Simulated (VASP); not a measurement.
```yaml
crystal:
  lattice:
    - [3.10654, 0.00000, 0.00000]
    - [0.00000, 3.10654, 0.00000]
    - [0.00000, 0.00000, 3.10654]
  atoms:
    - { symbol: Au, position: [0.00000, 0.00000, 0.00000] }
    - { symbol: Au, position: [0.50000, 0.50000, 0.50000] }
```

Space group Im-3m; a generated structure, not necessarily the stable one; changed on purpose from its base cell (volume × 0.88); computed pressure about 32 GPa in this cell.

Computed with VASP, Kohn-Sham DFT of a periodic cell, PBEsol, VASP PAW PBE potentials, recommended.

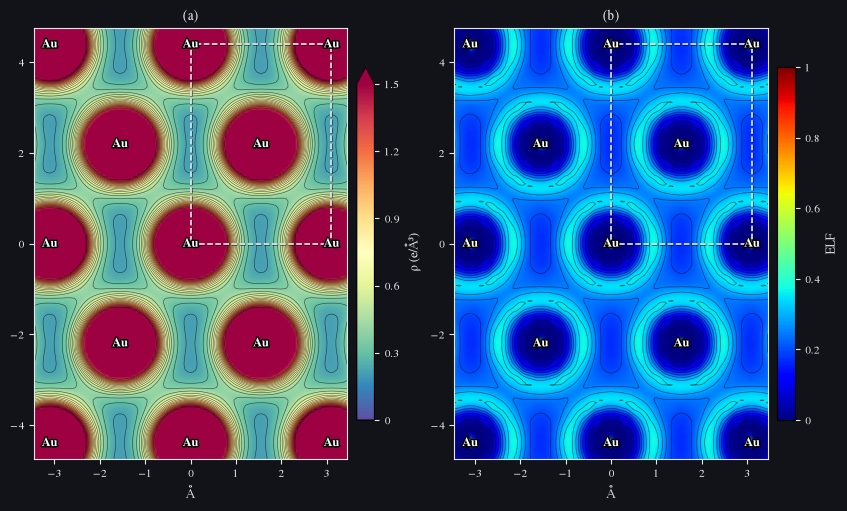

Au. (a) valence electron density; (b) electron localisation function on the (110) plane of the conventional cell.

The density is the valence pseudo-density of a PAW calculation; it isn't the true density close to the nuclei.

> What do the fields say about this system?

- The section cuts through Au sites.
- Au–Au (2.69 Å): the density is about 0.4 e/Å³ at the midpoint; the ELF is about 0.25 at the midpoint; no shared electron pair shows on this line.
- Between the atoms the lowest density in this plane is 0.21 e/Å³.

Time and hardware: the PBEsol single point behind this took 13 s (wall time) on one MPI rank of Intel Xeon Platinum 8488C (Sapphire Rapids). Command: `mpirun -np 1 vasp_std > vasp.out`. The host was shared, so the time is rough.
